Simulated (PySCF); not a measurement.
**TaCl₂: frequency calculation**

TaCl₂, multiplicity 4, computed with UKS-based PBE0, Ta def2-TZVP with ECP60, Cl def2-TZVP; non-relativistic Hamiltonian with a scalar-relativistic core potential; density fitting (PySCF 2.14.0).

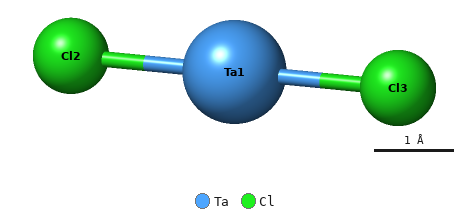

Fig. 1: The input geometry (ball-and-stick view, seen at a tilt; atoms are numbered from 1 in the order of the input). Sticks mark near contacts.

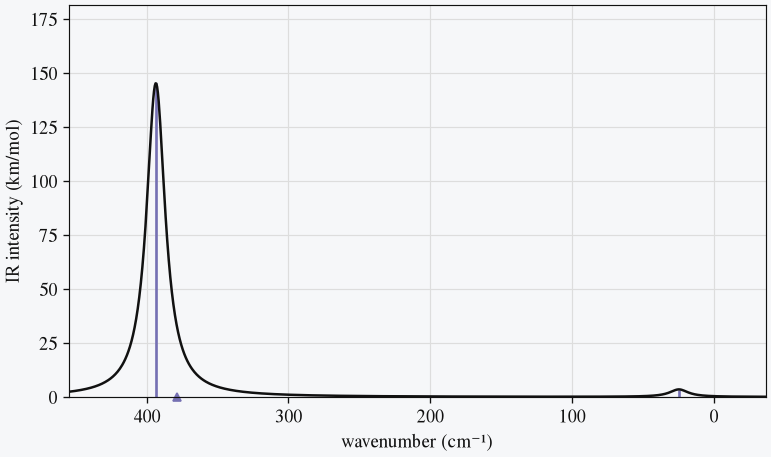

Fig. 2: Harmonic infrared spectrum, unscaled: sticks (degenerate modes added up, dark ones marked on the axis) with a Lorentzian envelope of 16 cm⁻¹ full width, scaled to the tallest stick. 4 modes from 24 to 393 cm⁻¹, none imaginary. The strongest line is at 393 cm⁻¹ (145 km/mol). All modes, in cm⁻¹ (km/mol): 24 (1.7), 24 (1.7), 379 (0.0), 393 (145).

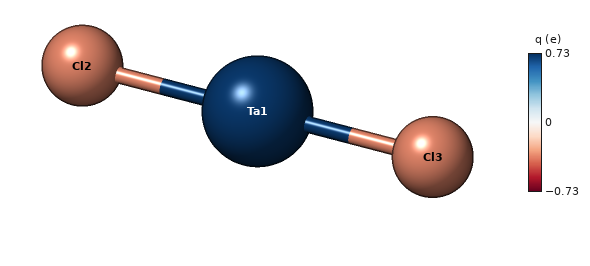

Fig. 3: Mulliken charges, as the colour of each atom (ball-and-stick view, seen at a tilt; atoms are numbered from 1 in the order of the input). By element: Ta +0.70 and Cl −0.35 e.

These pictures come from the run below.

Input file
```python
from pyscf import gto, scf, dft
mol = gto.M(atom='''
Ta     0.000000     0.000000    -0.000000
Cl     2.293114    -0.000000    -0.000000
Cl    -2.293114     0.000000     0.000000''',
    basis={'Ta': 'def2-TZVP', 'Cl': 'def2-TZVP'},
    ecp={'Ta': 'def2-TZVP'},
    charge=0, spin=3)
mf = dft.UKS(mol, xc='PBE0')
mf.grids.atom_grid = (75, 302)
aux = {'Ta': 'def2-universal-JKFIT', 'Cl': 'def2-universal-JKFIT'}
mf = mf.density_fit(auxbasis=aux)
mf.conv_tol = 1e-09
mf.diis_space = 10
mf.max_cycle = 60
mf.verbose = 4
mf.kernel()
```

The script is an equivalent of the set-up of the self-consistent field. The run itself was carried out by a driver, which started from the orbitals of the step before it where there was one and computed the further properties.

Launched with:
```bash
OMP_NUM_THREADS=4 python axn.py task.json out
```

Output
```
init E= -977.183246354582
  alpha nocc = 25  HOMO = -0.224557538834234  LUMO = -0.0397445609499808
  beta  nocc = 22  HOMO = -0.358244358398655  LUMO = -0.0992877045034076
  HOMO = -0.224557538834  LUMO = -0.0992877045034  gap/eV = 3.40877
cycle= 1 E= -977.183246354571  delta_E= 1.07e-11  |g|= 5.43e-06  |ddm|= 8.14e-06
  alpha nocc = 25  HOMO = -0.224554834108902  LUMO = -0.0397419793982761
  beta  nocc = 22  HOMO = -0.358245169394201  LUMO = -0.0992859541759957
  HOMO = -0.224554834109  LUMO = -0.099285954176  gap/eV = 3.40874
Extra cycle  E= -977.183246354538  delta_E= 3.32e-11  |g|= 9.35e-06  |ddm|= 1.39e-05
converged SCF energy = -977.183246354538  <S^2> = 3.7629394  2S+1 = 4.0064645
```

Summary

- outcome: converged
- total energy: −977.183246 hartree
- ⟨S²⟩: 3.763
- zero-point energy: 0.001871 hartree
- dipole moment: 0.00 D
- wavenumbers, lowest and highest: 24 and 393 cm⁻¹
- hardware: 4 threads of Arm Neoverse V2, 24 GiB of memory available, shared host
- wall time: 22 s (CPU time 74 s)
- peak memory: 1 GiB

Notes

Checks after the run noted: a mode under 25 cm-1 is near the numerical noise.
